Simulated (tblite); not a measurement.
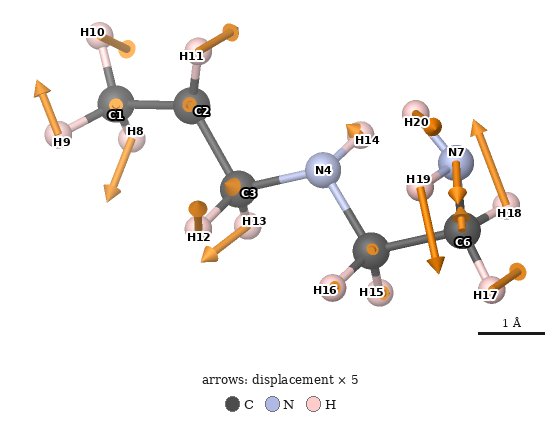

This is a relaxation of C5H13N2 (multiplicity 2). The starting structure is drawn; orange arrows show the displacements, 5 times their true length. The two geometries are superimposed by the best rigid fit.

Style: ball-and-stick. Shown at a tilt.

Computed with GFN2-xTB geometry optimisation, gas phase in tblite 0.8.0. 

Atoms of which element are displaced furthest, and by how much?

Answer. Hydrogen: up to 0.28 Å, against 0.17 Å for nitrogen.

What happened in the run?

Answer. The largest moves after the best rigid fit, 0.28 Å, are those of H atoms. By element the largest moves are H 0.28 Å, N 0.17 Å, C 0.09 Å. Among the contacts that change: C–H 1.081 → 1.110 Å, C–C 1.494 → 1.477 Å, C–N 1.465 → 1.449 Å, C–H 1.091 → 1.075 Å. Bond angles that change, for instance: H–N–H 103.0° → 106.8°, N–C–H 109.2° → 106.3°, H–C–H 108.7° → 105.9°. The energy falls by 2.78 kcal/mol in 98 geometry steps.

Run time: the GFN2-xTB geometry optimisation behind this (20 atoms in its input) took 0.57 s (wall time) on one thread of Arm Neoverse V1, with a peak memory of 0.18 GiB. The host was shared with other jobs.
